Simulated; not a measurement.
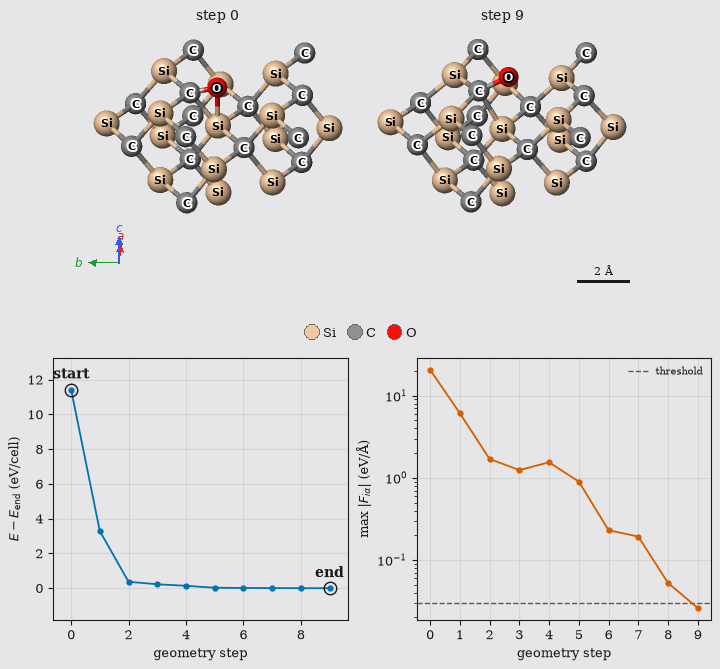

First and last geometry of a relaxation of a slab of composition Si$_{48}$C$_{48}$O, with the history of the run. The picture is a ball-and-stick view of the atoms within 5.0 Å of the atom that moves most (axes of the cell of the calculation, outlined in the plane, without the vacuum (origin shifted)), seen from a free direction.

Level of theory: DFT, PBEsol, PAW, plane waves. Set-up: plane-wave cutoff 420 eV; k-point mesh 2 × 2 × 1; no spin polarisation; atoms relaxed in a fixed cell; force threshold 0.03 eV/Å; at most 80 steps.

**Did the run converge, and what did it change?**

It converged. The O atom moves most relative to the layer's centre: 0.56 Å at 26° to the normal (+c side). Largest moves by element: O 0.56 Å, Si 0.34 Å, C 0.18 Å. The lattice vectors keep their values. Near-neighbour distances that change, for instance: O–Si 1.786 → 2.437 Å, Si–Si 3.074 → 2.768 Å, C–O 1.100 → 1.343 Å, C–Si 1.923 → 1.764 Å. Bonds break, among them: O–Si (1.79 → 2.44 Å). Bond angles that change, for instance: Si–C–O 68.6° → 92.4°, Si–C–Si 110.0° → 95.9°, Si–C–Si 109.1° → 95.9°. The energy falls by 11.435 eV per cell of the calculation in 9 geometry steps. Largest force component: 21 eV/Å at the start, 0.026 eV/Å at the end. Cost: 26 s on 1 × NVIDIA H100 80GB HBM3 with 4 threads of AMD EPYC 7R13 Processor, peak memory 2.4 GiB.

```csv
step,"E − E(0), meV/atom","largest force component, eV/Å"
0,0.00,20.7545
1,-84.03,6.1306
2,-114.07,1.6977
3,-115.56,1.2430
4,-116.46,1.5437
5,-117.62,0.9000
6,-117.76,0.2300
7,-117.82,0.1925
8,-117.88,0.0523
9,-117.89,0.0260
```
